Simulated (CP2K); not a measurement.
# [SiH3]− (SMILES [SiH3-]) at GFN0-xTB

Aim: the energy change on altering one bond length of [SiH3]− at GFN0-xTB, from 2 runs. 

Program for the calculation: CP2K 2026.2.

5 further runs of the same task are left out: 3 that didn't finish, 2 set aside as unsound or not needed.

### 1 The system as given

[SiH3]− has 4 atoms, charge -1, and is taken as a singlet. SMILES: `[SiH3-]`. Geometry: relaxed at PBE0-D4/def2-TZVPD.

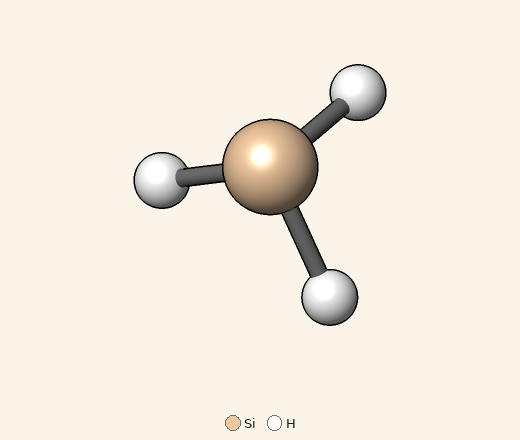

The structure, seen from a chosen angle (silicon light orange, hydrogen white).

### 2 The energy at GFN0-xTB

Contents of run.inp:

```
&GLOBAL
  PROJECT_NAME run
  RUN_TYPE ENERGY
  PRINT_LEVEL MEDIUM
&END GLOBAL

&FORCE_EVAL
  METHOD QUICKSTEP
  &DFT
    CHARGE -1
    MULTIPLICITY 1
    # Quickstep
    &QS
      METHOD XTB
      EPS_DEFAULT 1.0E-10
      &XTB
        GFN_TYPE 0
        CHECK_ATOMIC_CHARGES F
      &END XTB
    &END QS
    # no periodic images
    &POISSON
      PERIODIC NONE
      POISSON_SOLVER ANALYTIC
    &END POISSON
    # self-consistent field
    &SCF
      SCF_GUESS ATOMIC
      EPS_SCF 1.0E-07
      MAX_SCF 150
      ADDED_MOS 4
      &DIAGONALIZATION
        ALGORITHM STANDARD
      &END DIAGONALIZATION
      &MIXING
        METHOD DIRECT_P_MIXING
        ALPHA 0.4
      &END MIXING
      &SMEAR ON
        METHOD FERMI_DIRAC
        ELECTRONIC_TEMPERATURE [K] 300
      &END SMEAR
    &END SCF
    &PRINT
      &MOMENTS
        PERIODIC F
        REFERENCE COM
        MAX_MOMENT 1
      &END MOMENTS
      &MO ON
        ENERGIES T
        OCCUPATION_NUMBERS T
        NDIGITS 6
        &EACH
          QS_SCF 0
        &END EACH
        ADD_LAST NUMERIC
      &END MO
      &HIRSHFELD OFF
      &END HIRSHFELD
    &END PRINT
  &END DFT
  # structure
  &SUBSYS
    &CELL
      ABC [angstrom] 9.2 10 10
      PERIODIC NONE
    &END CELL
    &COORD
      UNIT bohr
      Si     1.0198852    -0.0958091    -0.5686186
      H      0.8061572     1.1759766     2.0520536
      H     -0.5640832    -2.4258414     0.2018228
      H     -1.2619591     1.3458629    -1.6852578
    &END COORD
    &TOPOLOGY
      &CENTER_COORDINATES
      &END CENTER_COORDINATES
    &END TOPOLOGY
  &END SUBSYS
&END FORCE_EVAL
```

Run with:

```bash
$ OMP_NUM_THREADS=1 cp2k.psmp -i run.inp -o run.out
```

Output, shortened:

```text
CP2K| version string:                                       CP2K version 2026.2
[...]
 GLOBAL| Method name                                                        CP2K
[...]
 GLOBAL| Run type                                                         ENERGY
[...]
                             - Atoms:                                          4
[...]
                             - Spherical basis functions:                     15
[...]
 Number of electrons:                                                          8
[...]
  Fermi energy:                                                -0.28857883115036
[...]
 TB_DIPOLE| Moment [Debye]          2.63534928      -0.24769312      -1.46899796
 TB_DIPOLE| Derivative [a.u.]       0.00000000       0.00000000       0.00000000
[...]
 ENERGY| Total FORCE_EVAL ( QS ) energy [hartree]             -4.777102423440660
[...]
```

Run time: 1.1 s. Hardware: 1 thread of Intel Xeon Platinum 8259CL at 2.50GHz (Skylake/Cascade Lake), shared host; peak memory 0.19 GiB.

### 3 The distorted shape

Contents of run.inp:

```
&GLOBAL
  PROJECT run
  RUN_TYPE ENERGY
  PRINT_LEVEL MEDIUM
&END

&FORCE_EVAL
  METHOD QS
  &DFT
    CHARGE -1
    &QS
      METHOD XTB
      EPS_DEFAULT 1.0E-10
      &XTB
        GFN_TYPE 0
        CHECK_ATOMIC_CHARGES F
      &END
    &END
    &POISSON
      PERIODIC NONE
      POISSON_SOLVER ANALYTIC
    &END
    &SCF
      SCF_GUESS ATOMIC
      EPS_SCF 1.0E-07
      MAX_SCF 150
      ADDED_MOS 4
      &DIAGONALIZATION
        ALGORITHM STANDARD
      &END
      &MIXING
        METHOD DIRECT_P_MIXING
        ALPHA 0.4
      &END
      &SMEAR ON
        METHOD FERMI_DIRAC
        ELECTRONIC_TEMPERATURE [K] 300
      &END
    &END
    &PRINT
      &MOMENTS
        PERIODIC F
        REFERENCE COM
        MAX_MOMENT 1
      &END
      &MO ON
        ENERGIES T
        OCCUPATION_NUMBERS T
        NDIGITS 6
        &EACH
          QS_SCF 0
        &END
        ADD_LAST NUMERIC
      &END
      &HIRSHFELD OFF
      &END
    &END
  &END
  &SUBSYS
    &CELL
      ABC 9.3 10.1 10
      PERIODIC NONE
    &END
    &COORD
      UNIT bohr
      Si     1.2480885    -0.2399895    -0.4569452
      H      1.0343605     1.0317961     2.1637270
      H     -0.3358799    -2.5700219     0.3134961
      H     -1.2619591     1.3458629    -1.6852578
    &END
    &TOPOLOGY
      &CENTER_COORDINATES
      &END
    &END
  &END
&END
```

Run with:

```bash
$ OMP_NUM_THREADS=1 cp2k.psmp run.inp > run.out
```

Output, shortened:

```text
CP2K| version string:                                       CP2K version 2026.2
[...]
 GLOBAL| Method name                                                        CP2K
[...]
 GLOBAL| Run type                                                         ENERGY
[...]
                             - Atoms:                                          4
[...]
                             - Spherical basis functions:                     15
[...]
 Number of electrons:                                                          8
[...]
  Fermi energy:                                                -0.29838051675684
[...]
 TB_DIPOLE| Moment [Debye]          3.18092288      -0.63802034      -1.11319456
 TB_DIPOLE| Derivative [a.u.]       0.00000000       0.00000000       0.00000000
[...]
 ENERGY| Total FORCE_EVAL ( QS ) energy [hartree]             -4.773564052267844
[...]
```

It took 1.1 s on 1 thread of Intel Xeon Platinum 8259CL at 2.50GHz (Skylake/Cascade Lake), shared host; peak memory 0.19 GiB.

### 4 What came out

Level: GFN0-xTB.

| quantity | value |
| --- | --- |
| first shape: total energy | -4.77710 Eh |
| first shape: HOMO energy | -9.04 eV |
| first shape: LUMO energy | -6.92 eV |
| first shape: HOMO–LUMO gap | 2.12 eV |
| first shape: dispersion energy | -6.80 kJ/mol |
| distorted shape: total energy | -4.77356 Eh |
| distorted shape: HOMO energy | -9.05 eV |
| distorted shape: LUMO energy | -7.22 eV |
| distorted shape: HOMO–LUMO gap | 1.83 eV |
| distorted shape: dispersion energy | -6.69 kJ/mol |
| energy change with the Si1–H4 bond stretched from 1.546 to 1.700 Å | 0.096 eV |

What this shows: With the Si1–H4 bond stretched from 1.546 to 1.700 Å the energy rises by 0.10 eV (2.2 kcal/mol). The first shape isn't relaxed at this level, so the change isn't measured from a minimum.
